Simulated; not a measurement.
# Phonon dispersion of SiTe₂

A single layer of SiTe₂ with a hexagonal cell, 3.2 Å from its lowest to its highest nuclei, a = 3.714 Å in the plane. Frequencies computed with LDA from force constants that density-functional perturbation theory gave on 6 × 6 × 1 wavevectors (a plane-wave cutoff of 420 eV and 18 × 18 × 1 k-points). The density of states is smoothed a little.

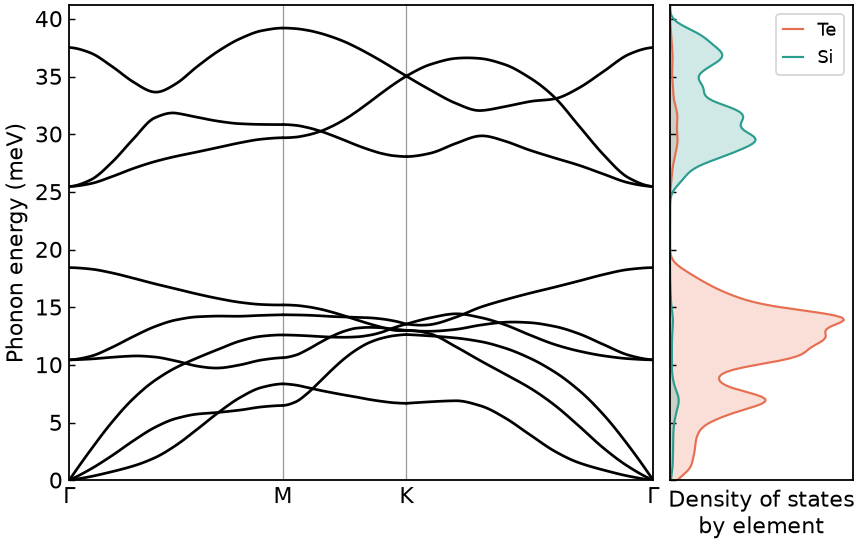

**How many atoms does the primitive cell hold, judging by the number of branches?** Three: there are 9 branches, three for each atom.

**What is the widest gap in the spectrum on these lines?** It runs from 18.4 to 25.5 meV, with six branches below it.

**What is the highest frequency on the path, in meV and in THz?** 39.2 meV, which is 9.48 THz.

Te has most of the kinetic energy under the gap (about 95 %), Si over it (about 90 %).

Cost of the run (DFPT phonons, LDA, SiTe2, 3 atoms, k-mesh 18×18×1, cutoff 420 eV, q-mesh 6×6×1): 18 min of wall time on 8 threads of Arm Neoverse V1, shared host.
